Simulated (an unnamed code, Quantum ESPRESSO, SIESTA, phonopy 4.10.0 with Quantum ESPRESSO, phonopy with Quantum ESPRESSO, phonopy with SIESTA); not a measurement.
## BeAgI3 (Pm-3m): modes at Γ in several programs

Wanted: relaxed cell and Γ modes of BeAgI3 (Pm-3m), from more than one program.

Method: DFT LDA, scalar-relativistic, plane waves, PseudoDojo norm-conserving pseudopotentials (first level), in Quantum ESPRESSO 7.5.

The structure was built from a prototype and need not be the compound's stable phase.

## Step 1: Set-up

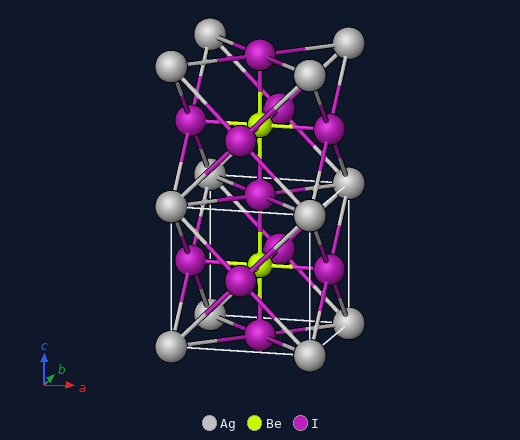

The starting structure, seen slightly off an axis (silver light grey, beryllium green, iodine pink). 1×1×2 cells are drawn. Some periodic images of atoms are drawn too.

## Step 2: A first look

A cheap run with smearing and empty bands tells whether the crystal has a gap, which sets the smearing width and the k meshes later on.

This step: DFT LDA, scalar-relativistic, plane waves, PAW; PAW set soft_1 (unnamed code).

input.yaml

```yaml
crystal:
  lattice:
    - [5.141, 0.0, 0.0]
    - [0.0, 5.141, 0.0]
    - [0.0, 0.0, 5.141]
  atoms:
    - { symbol: Ag, position: [0.0, 0.0, 0.0] }
    - { symbol: Be, position: [0.5, 0.5, 0.5] }
    - { symbol: I, position: [0.5, 0.5, 0.0] }
    - { symbol: I, position: [0.5, 0.0, 0.5] }
    - { symbol: I, position: [0.0, 0.5, 0.5] }
kpoints:
  mp_grid: { grid: [4, 4, 4] }
hamiltonian:
  xc: lda
  pseudopotentials: { kind: paw, paw: { folder: soft_1 }, xc_functional: pbe }
scf:
  occupations: { method: gaussian, width: 0.1 }
output:
  forces: true
  stress: true
  eigenvalues: true
```

Started as:

```
> dft run input.yaml --threads 4 --pin off --max-ram 9216MiB --backend cpu --events-out ev --progress --plain --runs-dir out
```

Numbers of over 12 decimals in the logs are rounded to 6 here.

The log of the run:

```text
Engine: dft, aarch64-unknown-linux-gnu
Pseudopotentials: kind: paw
Pseudopotential: Ag, paw, valence charge 19, recommended cutoff 420 eV (normal), soft_1/Ag.paw
Pseudopotential: Be, paw, valence charge 2, recommended cutoff 420 eV (normal), soft_1/Be.paw
Pseudopotential: I, paw, valence charge 17, recommended cutoff 420 eV (normal), soft_1/I.paw
Functional definition: SPW92
  exchange = slater_x
  correlation = pw_c
Crystal: 5 atoms, lattice volume = 135.876 Å³
Basis set: ecut = 420 eV, 2601 PW (Γ)
Bands: 44, of which v1, the nominal top of the filled ones, is band 36 counted from 1 (35 counted from 0)
Symmetry: 48 space group operations
Space group: Pm-3m (ITA 221), of the structure as read, at distance tolerance 5.1e-5 Å
k-points: 10 of 64
Non-local potential: Ag, projectors of the file, l = 0: 3, l = 1: 2, l = 2: 2, l = 3: 1
Non-local potential: Be, projectors of the file, l = 0: 2, l = 1: 2, l = 2: 1
[...]
--- Forces (eV/Å), atoms counted from 1 ---
  atom   1  Ag    -0.00000000     0.00000000     0.00000000
  atom   2  Be     0.00000000    -0.00000000     0.00000000
  atom   3  I     -0.00000000     0.00000000     0.00000000
  atom   4  I     -0.00000000    -0.00000000     0.00000000
  atom   5  I      0.00000000    -0.00000000     0.00000000
  max |Σ_I F_I| component: 8.96e-30 eV/Å
--- Stress (GPa, compression-positive) ---
        0.143709       0.000000       0.000000
        0.000000       0.143709      -0.000000
        0.000000      -0.000000       0.143709
  P = ⅓ Tr σ = 0.1437 GPa (1.437 kbar)
--- Band table (eV; the first three rows and the last of 10) ---
  k-point 0: bands = [... 32 lower, 6.8914, 7.1963, 7.3196, 7.3196, 7.3196, 9.3592, 13.5342, 13.5342, ... 3 higher]
  k-point 1: bands = [... 32 lower, 6.4992, 6.8547, 7.3044, 7.3044, 8.0113, 10.7097, 12.9309, 13.6646, ... 3 higher]
  k-point 2: bands = [... 32 lower, 5.8993, 6.8267, 7.4671, 7.4671, 9.7012, 10.7554, 12.6418, 12.7810, ... 3 higher]
  k-point 9: bands = [... 32 lower, 7.4029, 7.7506, 8.4628, 8.4628, 8.4628, 11.0679, 11.0679, 11.0679, ... 3 higher]
[key lines of the parts left out:]
SCF converged after 9 iterations
Free energy (F): -29612.992798 eV
Fermi energy:    8.450638 eV
```

The job ended after 1.2 s (4 threads of Arm Neoverse V1, shared host; peak memory 0.43 GiB; 4.2 s of CPU time).

Numbers from this step:

```yaml
pressure: 0.1437 GPa
volume_per_atom: 27.18 Å³
gap_on_the_k_mesh: 0 eV
```

No gap opens on this mesh, so smearing is kept; the start stands at 0.14 GPa.

## Step 3: The level's own cell, Quantum ESPRESSO LDA

A level has its own equilibrium cell, which is sought here; levels that aren't relaxed below take the first one's cell. Plane waves with PseudoDojo NC potentials: the basis doesn't move with the atoms and converges with the cutoff.

This step: DFT LDA, scalar-relativistic, plane waves, PseudoDojo norm-conserving pseudopotentials (Quantum ESPRESSO 7.5).

relax.py

```python
import os
import numpy as np
from ase.io import read, write
from ase.calculators.espresso import Espresso, EspressoProfile
from ase.constraints import FixSymmetry
from ase.optimize import BFGS
from ase.filters import FrechetCellFilter

def calculator(label):
    return Espresso(profile=EspressoProfile(command='mpirun -n 4 pw.x -nk 4', pseudo_dir=os.path.abspath('pseudo')), directory=label,
                    pseudopotentials={'Ag': 'Ag.upf', 'Be': 'Be.upf', 'I': 'I.upf'}, kpts=(8, 8, 8),
                    input_data=dict(ecutwfc=92.0, ecutrho=368.0, occupations='smearing', smearing='fd', degauss=0.00735, conv_thr=1e-10,
                                    mixing_beta=0.7, electron_maxstep=200, tprnfor=True, tstress=True, disk_io='none'))

atoms = read('POSCAR')
atoms.set_constraint(FixSymmetry(atoms, symprec=1e-3))
atoms.calc = calculator('relax')
opt = BFGS(FrechetCellFilter(atoms), trajectory='relax.traj')
if not opt.run(fmax=0.002, steps=80):
    raise RuntimeError('relaxation not converged')
print('cell', atoms.cell.cellpar().round(4), 'volume per atom', round(atoms.get_volume() / len(atoms), 4))
```

POSCAR

```
Ag Be I 
 1.0000000000000000
     5.1410000000000000    0.0000000000000000    0.0000000000000000
     0.0000000000000000    5.1410000000000000    0.0000000000000000
     0.0000000000000000    0.0000000000000000    5.1410000000000000
 Ag  Be  I  
   1   1   3
Direct
  0.0000000000000000  0.0000000000000000  0.0000000000000000
  0.5000000000000000  0.5000000000000000  0.5000000000000000
  0.5000000000000000  0.5000000000000000  0.0000000000000000
  0.5000000000000000  0.0000000000000000  0.5000000000000000
  0.0000000000000000  0.5000000000000000  0.5000000000000000
```

Started as:

```
> python relax.py
```

The log of the run:

```text
[clock times left out]
Step          Energy          fmax
BFGS:    0    -5654.944904        0.032212
BFGS:    1    -5654.944948        0.030499
BFGS:    2    -5654.945347        0.000326
cell [ 5.1499  5.1499  5.1499 90.     90.     90.    ] volume per atom 27.3166
```

The steps of the relaxation:

```
step  energy less that of the first step (eV)  volume (Å³)
   1                                   0.0000       135.88
   2                                   0.0000       135.91
   3                                  -0.0004       136.58
```

```csv
"conventional cell, symmetrised",before,after,change
a (Å),5.141,5.150,+0.2 %
b (Å),5.141,5.150,+0.2 %
c (Å),5.141,5.150,+0.2 %
volume (Å³/atom),27.18,27.32,+0.5 %
```

Final coordinates:

```xyz
5
Lattice="5.1499 0.0000 0.0000 0.0000 5.1499 0.0000 0.0000 0.0000 5.1499" Properties=species:S:1:pos:R:3 pbc="T T T"
Ag    0.0000    0.0000    0.0000
Be    2.5750    2.5750    2.5750
I     2.5750    2.5750    0.0000
I     2.5750    0.0000    2.5750
I     0.0000    2.5750    2.5750
```

Worked out from the results:

* volume per atom: 27.32 Å³

The cutoff is raised for this step, since the stress converges more slowly than the forces and a low one would shrink the cell.

## Step 4: Displaced cells, Quantum ESPRESSO LDA (own cell)

At the zone centre all cells move alike, so single atoms of the unit cell are moved, by 0.02 Å along the few directions that symmetry leaves unlike.

forces.py

```python
import os
import numpy as np
from ase.io import read, write
from ase.calculators.espresso import Espresso, EspressoProfile
from glob import glob

def calculator(label):
    return Espresso(profile=EspressoProfile(command='mpirun -n 4 pw.x -nk 4', pseudo_dir=os.path.abspath('pseudo')), directory=label,
                    pseudopotentials={'Ag': 'Ag.upf', 'Be': 'Be.upf', 'I': 'I.upf'}, kpts=(8, 8, 8),
                    input_data=dict(ecutwfc=78.0, ecutrho=312.0, occupations='smearing', smearing='fd', degauss=0.00735, conv_thr=1e-10,
                                    mixing_beta=0.7, electron_maxstep=200, tprnfor=True, tstress=False, disk_io='none'))

forces = []
for name in sorted(glob('POSCAR-*')):
    atoms = read(name, format='vasp')
    atoms.calc = calculator(name.replace('POSCAR', 'disp'))
    forces.append(atoms.get_forces())
    print(name, 'energy', round(atoms.get_potential_energy(), 6), 'eV  largest force', round(float(abs(forces[-1]).max()), 5), 'eV/A', flush=True)
np.save('forces.npy', np.array(forces))
```

POSCAR

```
Ag Be I 
 1.0000000000000000
     5.1499039000000009    0.0000000000000000    0.0000000000000000
     0.0000000000000000    5.1499039000000009    0.0000000000000000
     0.0000000000000000    0.0000000000000000    5.1499039000000009
 Ag  Be  I  
   1   1   3
Direct
  0.0000000000000000  0.0000000000000000  0.0000000000000000
  0.5000000000000000  0.5000000000000000  0.5000000000000000
  0.5000000000000000  0.5000000000000000  0.0000000000000000
  0.5000000000000000  0.0000000000000000  0.5000000000000000
  0.0000000000000000  0.5000000000000000  0.5000000000000000
```

displace.py

```python
import phonopy
from phonopy.interface.calculator import read_crystal_structure, write_supercells_with_displacements

cell, info = read_crystal_structure('POSCAR', interface_mode='vasp')
ph = phonopy.Phonopy(cell, supercell_matrix=[1, 1, 1], primitive_matrix='P')
ph.generate_displacements(distance=0.02)
write_supercells_with_displacements('vasp', ph.supercell, ph.supercells_with_displacements)
ph.save('phonopy_disp.yaml')
print(len(ph.supercells_with_displacements), 'displaced supercells of', len(ph.supercell), 'atoms')
```

Started as:

```
> python displace.py
> python forces.py
```

The log of the run:

```text
POSCAR-001 energy -5654.936738 eV  largest force 0.0254 eV/A
POSCAR-002 energy -5654.936687 eV  largest force 0.0202 eV/A
POSCAR-003 energy -5654.936116 eV  largest force 0.06468 eV/A
```

The largest force components lie between 0.020 and 0.065 eV/Å.

## Step 5: From forces to phonons, Quantum ESPRESSO LDA (own cell)

Forces over shifts give the constants, symmetry fills in the rest, and the drift of the forces is removed so that the acoustic modes vanish at Γ.

phonons.py

```python
import numpy as np
import phonopy

ph = phonopy.load('phonopy_disp.yaml', produce_fc=False, is_nac=False)
f = np.load('forces.npy')
ph.forces = f - f.mean(axis=1, keepdims=True)
ph.produce_force_constants()
ph.symmetrize_force_constants()
ph.run_qpoints([[0, 0, 0]])
print('THz', np.round(ph.qpoints.frequencies[0], 3))
ph.set_irreps([0, 0, 0], degeneracy_tolerance=0.05)
ph.show_irreps()
```

Started as:

```
> python phonons.py
```

The log of the run:

```text
THz [-5.354 -5.354 -5.354 -2.259 -2.259 -2.259 -1.94  -1.94  -1.94  -0.
  0.     0.     3.553  3.553  3.553]

-------------------------------
  Irreducible representations
-------------------------------
q-point: [0. 0. 0.]
Point group: m-3m
Point group at q-point: m-3m

Original rotation matrices:

     1         2         3         4         5         6
 --------  --------  --------  --------  --------  --------
  1  0  0  -1  0  0   0 -1  0   0  1  0  -1  0  0   1  0  0
  0  1  0   0 -1  0   1  0  0  -1  0  0   0 -1  0   0  1  0
  0  0  1   0  0 -1   0  0  1   0  0 -1   0  0  1   0  0 -1

     7         8         9        10        11        12
 --------  --------  --------  --------  --------  --------
  0  1  0   0 -1  0   1  0  0  -1  0  0   0 -1  0   0  1  0
 -1  0  0   1  0  0   0 -1  0   0  1  0  -1  0  0   1  0  0
  0  0  1   0  0 -1   0  0 -1   0  0  1   0  0 -1   0  0  1

    13        14        15        16        17        18
 --------  --------  --------  --------  --------  --------
 -1  0  0   1  0  0   0  1  0   0 -1  0   0  0  1   0  0 -1
  0  1  0   0 -1  0   1  0  0  -1  0  0   1  0  0  -1  0  0
  0  0 -1   0  0  1   0  0 -1   0  0  1   0  1  0   0 -1  0

    19        20        21        22        23        24
 --------  --------  --------  --------  --------  --------
  0  0  1   0  0 -1   0  0  1   0  0 -1   0  0  1   0  0 -1
  0 -1  0   0  1  0  -1  0  0   1  0  0   0  1  0   0 -1  0
  1  0  0  -1  0  0   0 -1  0   0  1  0  -1  0  0   1  0  0

    25        26        27        28        29        30
 --------  --------  --------  --------  --------  --------
  0  0 -1   0  0  1   0  0 -1   0  0  1   0  0 -1   0  0  1
  1  0  0  -1  0  0   0 -1  0   0  1  0  -1  0  0   1  0  0
  0 -1  0   0  1  0  -1  0  0   1  0  0   0  1  0   0 -1  0

    31        32        33        34        35        36
 --------  --------  --------  --------  --------  --------
  0  0 -1   0  0  1   0  1  0   0 -1  0   1  0  0  -1  0  0
[...]
37        38        39        40        41        42
 --------  --------  --------  --------  --------  --------
[...]
43        44        45        46        47        48
 --------  --------  --------  --------  --------  --------
[...]
Transformation matrix:

 1.000  0.000  0.000
 0.000  1.000  0.000
 0.000  0.000  1.000

Rotation matrices after transformation matrix:

     E         i        C4        S4       C4^2       sgh
 --------  --------  --------  --------  --------  --------
[...]
C4        S4       C4^2       sgh       C2        sgd
 --------  --------  --------  --------  --------  --------
[...]
C4^2       sgh       C2        sgd       C3        S6
 --------  --------  --------  --------  --------  --------
[...]
C2        sgd       C3        S6        C4        S4
 --------  --------  --------  --------  --------  --------
[...]
C3        S6        C2        sgd       C3        S6
 --------  --------  --------  --------  --------  --------
[...]
C4        S4        C3        S6        C4        S4
 --------  --------  --------  --------  --------  --------
[...]
0  1  0   0 -1  0   0  0  1   0  0 -1   0  0  1   0  0 -1
  1  0  0  -1  0  0   1  0  0  -1  0  0   0 -1  0   0  1  0

    C3        S6        C2        sgd       C3        S6
 --------  --------  --------  --------  --------  --------
  0 -1  0   0  1  0  -1  0  0   1  0  0   0 -1  0   0  1  0
  0  0  1   0  0 -1   0  0  1   0  0 -1   0  0 -1   0  0  1
 -1  0  0   1  0  0   0  1  0   0 -1  0   1  0  0  -1  0  0

    C2        sgd       C3        S6        C4        S4
 --------  --------  --------  --------  --------  --------
 -1  0  0   1  0  0   0  1  0   0 -1  0   1  0  0  -1  0  0
  0  0 -1   0  0  1   0  0 -1   0  0  1   0  0 -1   0  0  1
  0 -1  0   0  1  0  -1  0  0   1  0  0   0  1  0   0 -1  0

Character table:

  1 (  -5.354): T1u
    ( 3,   0.0) ( 3, 180.0) ( 1,   0.0) ( 1, 180.0) ( 1, 180.0) ( 1,   0.0)
    ( 1,   0.0) ( 1, 180.0) ( 1, 180.0) ( 1,   0.0) ( 1, 180.0) ( 1,   0.0)
    ( 1, 180.0) ( 1,   0.0) ( 1, 180.0) ( 1,   0.0) ( 0,   0.0) ( 0,   0.0)
    ( 1, 180.0) ( 1,   0.0) ( 0,   0.0) ( 0,   0.0) ( 1,   0.0) ( 1, 180.0)
    ( 0,   0.0) ( 0,   0.0) ( 1, 180.0) ( 1,   0.0) ( 0,   0.0) ( 0,   0.0)
    ( 1,   0.0) ( 1, 180.0) ( 0,   0.0) ( 0,   0.0) ( 1,   0.0) ( 1, 180.0)
    ( 0,   0.0) ( 0,   0.0) ( 1, 180.0) ( 1,   0.0) ( 0,   0.0) ( 0,   0.0)
    ( 1, 180.0) ( 1,   0.0) ( 0,   0.0) ( 0,   0.0) ( 1,   0.0) ( 1, 180.0)

  4 (  -2.259): T2u
    ( 3,   0.0) ( 3, 180.0) ( 1, 180.0) ( 1,   0.0) ( 1, 180.0) ( 1,   0.0)
    ( 1, 180.0) ( 1,   0.0) ( 1, 180.0) ( 1,   0.0) ( 1,   0.0) ( 1, 180.0)
    ( 1, 180.0) ( 1,   0.0) ( 1,   0.0) ( 1, 180.0) ( 0,   0.0) ( 0,   0.0)
    ( 1,   0.0) ( 1, 180.0) ( 0,   0.0) ( 0,   0.0) ( 1, 180.0) ( 1,   0.0)
    ( 0,   0.0) ( 0,   0.0) ( 1,   0.0) ( 1, 180.0) ( 0,   0.0) ( 0,   0.0)
    ( 1, 180.0) ( 1,   0.0) ( 0,   0.0) ( 0,   0.0) ( 1, 180.0) ( 1,   0.0)
    ( 0,   0.0) ( 0,   0.0) ( 1,   0.0) ( 1, 180.0) ( 0,   0.0) ( 0,   0.0)
    ( 1,   0.0) ( 1, 180.0) ( 0,   0.0) ( 0,   0.0) ( 1, 180.0) ( 1,   0.0)

  7 (  -1.940): T1u
[...]
10 (   0.000): T1u
[...]
13 (   3.553): T1u
    ( 3,   0.0) ( 3, 180.0) ( 1,   0.0) ( 1, 180.0) ( 1, 180.0) ( 1,   0.0)
    ( 1,   0.0) ( 1, 180.0) ( 1, 180.0) ( 1,   0.0) ( 1, 180.0) ( 1,   0.0)
    ( 1, 180.0) ( 1,   0.0) ( 1, 180.0) ( 1,   0.0) ( 0,   0.0) ( 0,   0.0)
    ( 1, 180.0) ( 1,   0.0) ( 0,   0.0) ( 0,   0.0) ( 1,   0.0) ( 1, 180.0)
    ( 0,   0.0) ( 0,   0.0) ( 1, 180.0) ( 1,   0.0) ( 0,   0.0) ( 0,   0.0)
    ( 1,   0.0) ( 1, 180.0) ( 0,   0.0) ( 0,   0.0) ( 1,   0.0) ( 1, 180.0)
    ( 0,   0.0) ( 0,   0.0) ( 1, 180.0) ( 1,   0.0) ( 0,   0.0) ( 0,   0.0)
    ( 1, 180.0) ( 1,   0.0) ( 0,   0.0) ( 0,   0.0) ( 1,   0.0) ( 1, 180.0)
```

Worked out from the results:

| Item | Value |
| --- | --- |
| highest optical zone-centre mode (no LO-TO term) | 118.5 cm⁻¹ |
| lowest optical zone-centre mode | -178.6 cm⁻¹ |

No LO-TO term; unit eigenvectors of the mass-weighted matrix. Modes at Γ, with each element's share of the kinetic energy (negative means imaginary):

```
mode  frequency (cm⁻¹)  symmetry  Ag %  Be %  I %
   1            -178.6       T1u     0    96    4
   2            -178.6       T1u     0    96    4
   3            -178.6       T1u     0    96    4
   4             -75.3       T2u     0     0  100
   5             -75.3       T2u     0     0  100
   6             -75.3       T2u     0     0  100
   7             -64.7       T1u    78     1   21
   8             -64.7       T1u    78     1   21
   9             -64.7       T1u    78     1   21
  10               0.0       T1u    22     2   77
  11               0.0       T1u    22     2   77
  12               0.0       T1u    22     2   77
  13             118.5       T1u     1     1   98
  14             118.5       T1u     1     1   98
  15             118.5       T1u     1     1   98
```

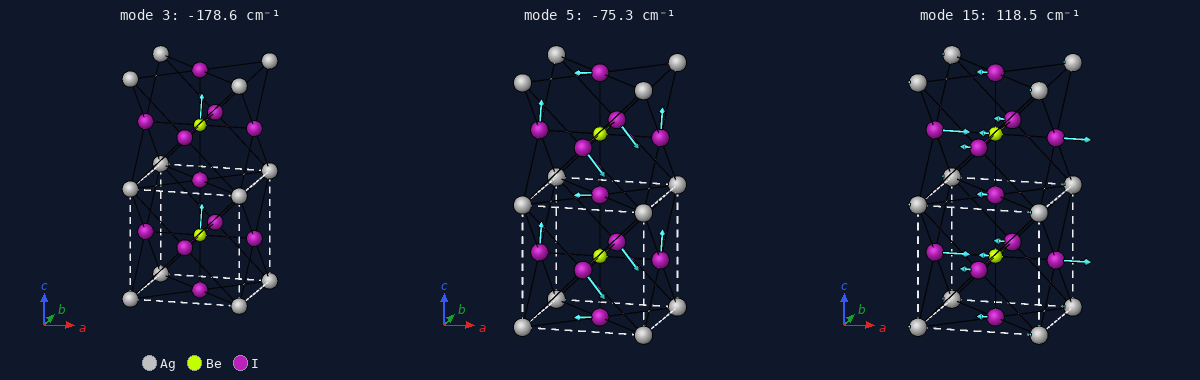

Displacement patterns of modes 3, 5 and 15 at Γ; arrows are exaggerated. 1×1×2 cells are drawn. Some periodic images of atoms are drawn too.

The lowest optical mode at Γ is imaginary, 179i cm⁻¹.

## Step 6: Forces on displaced atoms, SIESTA LDA DZP

Strictly confined atomic orbitals (DZP) keep the basis small; forces then carry an error of the basis and a ripple from the real-space grid.

This step: DFT LDA, numerical atomic orbitals (DZP), PseudoDojo norm-conserving pseudopotentials converted to PSML (SIESTA 5.4.2).

forces.py

```python
import os
import numpy as np
from ase.io import read, write
from ase.units import Rydberg
from ase.calculators.siesta import Siesta
from ase.calculators.siesta.parameters import Species
from glob import glob

def calculator(label):
    return Siesta(label='siesta', directory=label, command='mpirun -n 4 siesta < PREFIX.fdf > PREFIX.out', xc='PW92', basis_set='DZP',
                  energy_shift=0.002 * Rydberg, mesh_cutoff=800 * Rydberg, spin='non-polarized', pseudo_path=os.path.abspath('pseudo'), symlink_pseudos=True,
                  species=[Species(symbol=e, basis_set='DZP', pseudopotential=e + '.psml') for e in ['Ag', 'Be', 'I']],
                  fdf_arguments={'kgrid.MonkhorstPack': ['8 0 0 0.0', '0 8 0 0.0', '0 0 8 0.0'], 'SCF.DM.Tolerance': 1e-6, 'MaxSCFIterations': 200, 'SCF.MustConverge': True,
                                 'ElectronicTemperature': '0.1 eV', 'SCF.Mixer.Weight': 0.2, 'SCF.Mixer.History': 8, 'Diag.ParallelOverK': True, 'PAO.Polarization.NonPerturbative': True,
                                 'Grid.CellSampling': ['0.5 0.5 0.0', '0.5 0.0 0.5', '0.0 0.5 0.5']})

forces = []
for name in sorted(glob('POSCAR-*')):
    atoms = read(name, format='vasp')
    atoms.calc = calculator(name.replace('POSCAR', 'disp'))
    forces.append(atoms.get_forces())
    print(name, 'energy', round(atoms.get_potential_energy(), 6), 'eV  largest force', round(float(abs(forces[-1]).max()), 5), 'eV/A', flush=True)
np.save('forces.npy', np.array(forces))
```

POSCAR is that of step 4.

displace.py is that of step 4.

Started as:

```
> python displace.py
> python forces.py
```

The log of the run:

```text
POSCAR-001 energy -5653.410787 eV  largest force 0.0244 eV/A
POSCAR-002 energy -5653.410712 eV  largest force 0.01736 eV/A
POSCAR-003 energy -5653.410136 eV  largest force 0.07694 eV/A
```

Numbers from this step:

```yaml
net_force_left_over_by_displaced_cell: 8.00e-5, 1.30e-4, 2.00e-5 eV/Å
```

The largest force components lie between 0.017 and 0.077 eV/Å.

(Continued in part 2 of 2.)

[Host names and launcher messages were left out of these logs when they were recorded.]

[Logs are printed without paths, hosts, clocks, repeated set-up lines and the standing remarks that a program may print on its own settings, such as how far it seeks lower states.]

[Hosts, paths, dates, database ids (printed as entryN), source tags and the programs' standing remarks are cut or masked in the printed files.]
